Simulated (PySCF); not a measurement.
**UMP2/Sapporo-DZP (density fitting with cc-pvtz-jkfit, COSMO ethanol) run of BHClO (SMILES O[B]Cl)**

What is the energy difference between two shapes of BHClO at UMP2/Sapporo-DZP (density fitting with cc-pvtz-jkfit, COSMO ethanol)? 

The results are computed with PySCF 2.14.0.

7 further runs of the same task are left out: 4 that didn't finish, 3 set aside as unsound or not needed.

## 1. The molecule

The species is BHClO (4 atoms), meant as a doublet with charge 0. As SMILES, `O[B]Cl`. The shape is that of a PBE0-D4/def2-TZVP optimisation.

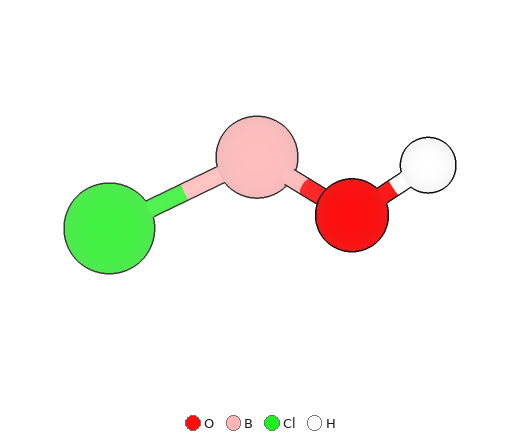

Viewed from a chosen angle; oxygen red, boron pink, chlorine green, hydrogen white.

## 2. A single-point energy at UMP2/Sapporo-DZP (density fitting with cc-pvtz-jkfit, COSMO ethanol)

mol.xyz reads:

```xyz
4
BClHO
O      0.545600     0.191100    -0.589300
B     -0.429900     0.065600     0.312600
Cl    -0.557200    -1.323200     1.352900
H      0.497000     1.006200    -1.096500
```

calc.py reads:

```python
# O[B]Cl
from pyscf import gto, mp, solvent

mol = gto.Mole()
mol.atom = 'mol.xyz'
mol.spin = 1
mol.basis = 'sapporo-dzp'
mol.max_memory = 1860
mol.verbose = 3
mol.build()

mf = mol.UHF()
mf = mf.density_fit(auxbasis='cc-pvtz-jkfit')
mf = mf.PCM()
mf.with_solvent.method = 'COSMO'
mf.with_solvent.eps = 24.852  # ethanol
mf = mf.newton()
mf.kernel()

pt = mp.MP2(mf, frozen=7).run()
etot = pt.e_tot
print('E(%s) = %.9f' % ('MP2', etot))
```

Command:

```
OMP_NUM_THREADS=1 python calc.py
```

The log of the run:

```text
WARN: PCM is an experimental feature. It is still in testing.
Features and APIs may be changed in the future.

converged SCF energy = -559.645183764643  <S^2> = 0.75430532  2S+1 = 2.0043007
E(DFUMP2) = -560.039304527084  E_corr = -0.394120762440891
E(SCS-DFUMP2) = -560.023338318203  E_corr = -0.378154553559566
E(MP2) = -560.039304527
```

Run time: 3.3 s. Hardware: 1 thread of Intel Xeon 6975P-C (Granite Rapids), shared host; peak memory 0.17 GiB.

## 3. The distorted shape, same level

input.xyz reads:

```xyz
4

O      0.562598     0.196962    -0.577348
B     -0.405363     0.070716     0.314854
Cl    -0.511241    -1.273810     1.331824
H      0.499010     0.965800    -1.194139
```

job.py reads:

```python
from pyscf import gto, scf, mp, solvent

mol = gto.M(
    atom='input.xyz',
    max_memory=1860,
    spin=1,
    basis='sapporo-dzp',
    verbose=3,
    charge=0,
)

myscf = scf.UHF(mol)
myscf = myscf.density_fit(auxbasis='cc-pvtz-jkfit')
myscf = myscf.PCM()
myscf.with_solvent.method = 'COSMO'
myscf.with_solvent.eps = 24.852
myscf = myscf.newton()
myscf.kernel()

pt = mp.MP2(myscf, frozen=7).run()
energy = pt.e_tot
print(f'total energy: {energy:.8f} hartree')
```

Command:

```
OMP_NUM_THREADS=1 python job.py
```

The log of the run:

```text
WARN: PCM is an experimental feature. It is still in testing.
Features and APIs may be changed in the future.

converged SCF energy = -559.640688891654  <S^2> = 0.75418432  2S+1 = 2.00418
E(DFUMP2) = -560.035411953256  E_corr = -0.394723061601215
E(SCS-DFUMP2) = -560.019265973478  E_corr = -0.378577081823164
total energy: -560.03541195 hartree
```

Wall time 3.3 s (1 thread of Intel Xeon 6975P-C (Granite Rapids), shared host); peak memory 0.17 GiB.

## 4. What came out

At UMP2/Sapporo-DZP (density fitting with cc-pvtz-jkfit, COSMO ethanol), 7 core orbitals frozen:

| quantity | value |
| --- | --- |
| first shape: total energy | -560.03930 Eh |
| first shape: dipole moment (Hartree–Fock density) | 2.86 D |
| first shape: HOMO energy (Hartree–Fock orbitals) (highest over α and β) | -9.64 eV |
| first shape: LUMO energy (Hartree–Fock orbitals) (lowest over α and β) | 2.69 eV |
| first shape: correlation energy (7 core orbitals frozen) | -394.1 mEh |
| first shape: solvent term in the energy | -20.6 kJ/mol |
| first shape: ⟨S²⟩ of the reference determinant | 0.754 |
| distorted shape: total energy | -560.03541 Eh |
| distorted shape: dipole moment (Hartree–Fock density) | 2.70 D |
| distorted shape: HOMO energy (Hartree–Fock orbitals) (highest over α and β) | -9.41 eV |
| distorted shape: LUMO energy (Hartree–Fock orbitals) (lowest over α and β) | 2.86 eV |
| distorted shape: correlation energy (7 core orbitals frozen) | -394.7 mEh |
| distorted shape: solvent term in the energy | -20.5 kJ/mol |
| distorted shape: ⟨S²⟩ of the reference determinant | 0.754 |
| energy change with the atoms displaced | 0.106 eV |

With the atoms displaced the energy rises by 0.11 eV (10.2 kJ/mol). The first shape isn't relaxed at this level, so the change isn't measured from a minimum. Mulliken charges (first shape) of the mean-field density run from -0.19 on Cl3 to +0.24 on H4; they depend strongly on the basis. Mulliken charges (distorted shape) of the mean-field density run from -0.20 on O1 to +0.26 on H4.
